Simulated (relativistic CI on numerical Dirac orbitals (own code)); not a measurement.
```
atom Mo  Z=42  charge=4  electrons=38
nucleus A=98  rms_radius_fm=4.4091
hamiltonian dirac-coulomb  breit=on  qed=on  c_scale=1
orbitals kli  potential=per-configuration
slater_scale 1
correlation none
mixing on
configurations
  [Kr] 4d2
  [Ne] 3s2 3p5 3d10 4s2 4p6 4d3
end
absorption M2,3 T=300 lorentz=2 gauss=0.4
crystal_field D3d 10Dq=33550 Dsigma=-530 Dtau=-300
```

Multiplet model: relativistic Dirac–Coulomb–Breit theory, one configuration a step, Slater integrals scaled by 1, 300 K, Voigt broadening (Lorentzian 2 eV, Gaussian 0.4 eV full widths), computed with a radial Dirac CI code. Dichroism is for the ground state at zero temperature, magnetised by an exchange field of 10 meV on Sz (linear: z less the mean of x and y).

The M₂,₃ X-ray absorption spectrum that results, with the strongest transitions as sticks:

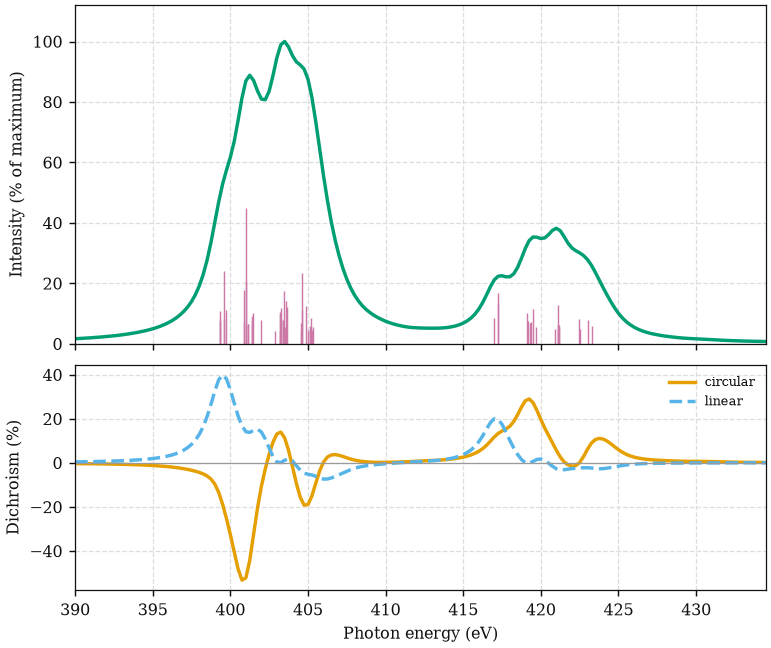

The main maxima lie at 401.3 eV (89), 403.5 eV (100) and 421.0 eV (38), heights in % of the largest; the centroid is at 407.7 eV. The lower edge holds 0.72 of the intensity (branching ratio, edges parted at 413 eV, split at the minimum of the curve and uncertain by about 0.02), and the core spin-orbit splitting of the orbitals is 17.9 eV. The ground state has S = 1.00. The circular dichroism (Δm = −1 less Δm = +1) is largest at 400.8 eV, −53 % of the isotropic maximum; its integrals over the lower and upper edge are −0.038 and 0.040 of the sum over the three polarisations. The magnetised ground state has ⟨Lz⟩ = 0.16 and ⟨Sz⟩ = −0.98.

Note: free-ion energies, so absolute edge positions are off by a few eV from solids.
